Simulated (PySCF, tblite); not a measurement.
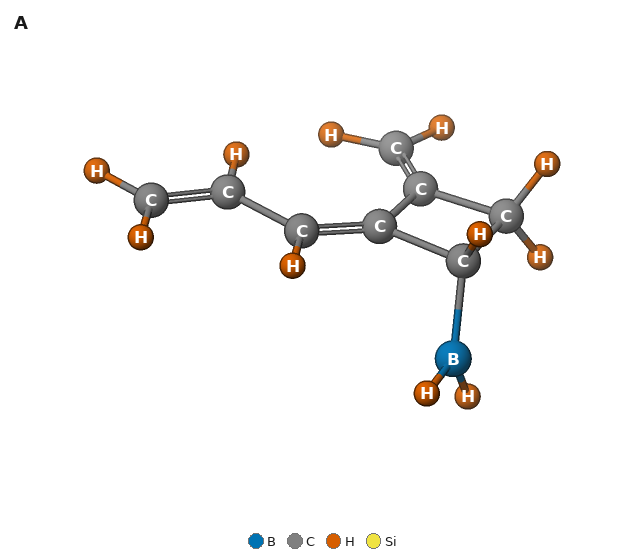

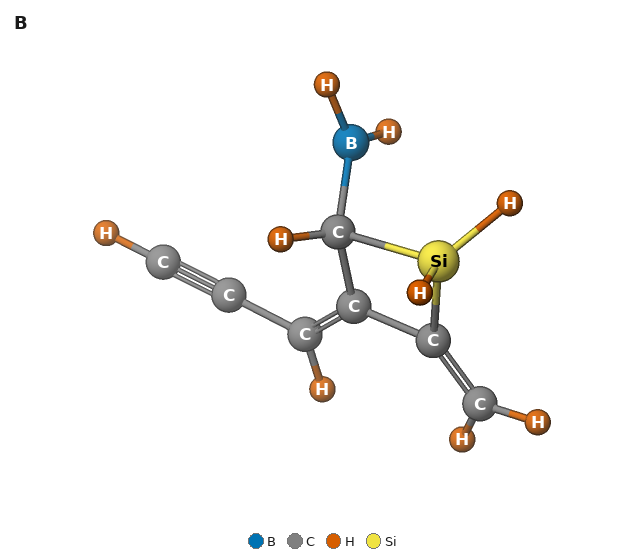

Two related species, optimised with GFN2-xTB; properties computed with PySCF 2.14.0. Both: charge 0, singlet.

Question: What are A and B?

Answer: A is C8H11B (B[C@H]1CC(=C)/C1=C\C=C), B is C7H9BSi (B[C@@H]1[SiH2]C(=C)/C1=C/C#C).

Compare them. With PBE0/pcSseg-1: dipole moment (D), HOMO–LUMO gap (eV), HOMO energy (Kohn–Sham orbital) (eV), shielding of B (ppm), Hirshfeld charge of B (e), IAO charge of B (e). With GFN2-xTB: mean B–C length (Å), mean B–H length (Å).

```json
{"quantity": "dipole moment (D)", "A": "0.67", "B": "1.70"}
{"quantity": "HOMO–LUMO gap (eV)", "A": "4.48", "B": "4.53"}
{"quantity": "HOMO energy (Kohn–Sham orbital) (eV)", "A": "−6.25", "B": "−6.43"}
{"quantity": "shielding of B (ppm)", "A": "21.8", "B": "25.2"}
{"quantity": "Hirshfeld charge of B (e)", "A": "0.14", "B": "0.11"}
{"quantity": "IAO charge of B (e)", "A": "0.05", "B": "0.01"}
{"quantity": "mean B–C length (Å)", "A": "1.561", "B": "1.537"}
{"quantity": "mean B–H length (Å)", "A": "1.169", "B": "1.172"}
```

Each is one conformer, and GFN2-xTB frequency runs at these geometries show minima.

The geometry is semi-empirical. Around B, Si such bond lengths and angles can be off by a tenth of an ångström or more and by several degrees, and values that hang on the shape move with them.

Wall time of the runs with 18 to 20 atoms in the input: PBE0/pcSseg-1 NMR shielding in PySCF (2 runs), 75 to 90 s each. They ran on one thread of Arm Neoverse N1. The times give a sense of scale. The hosts were shared with other jobs.
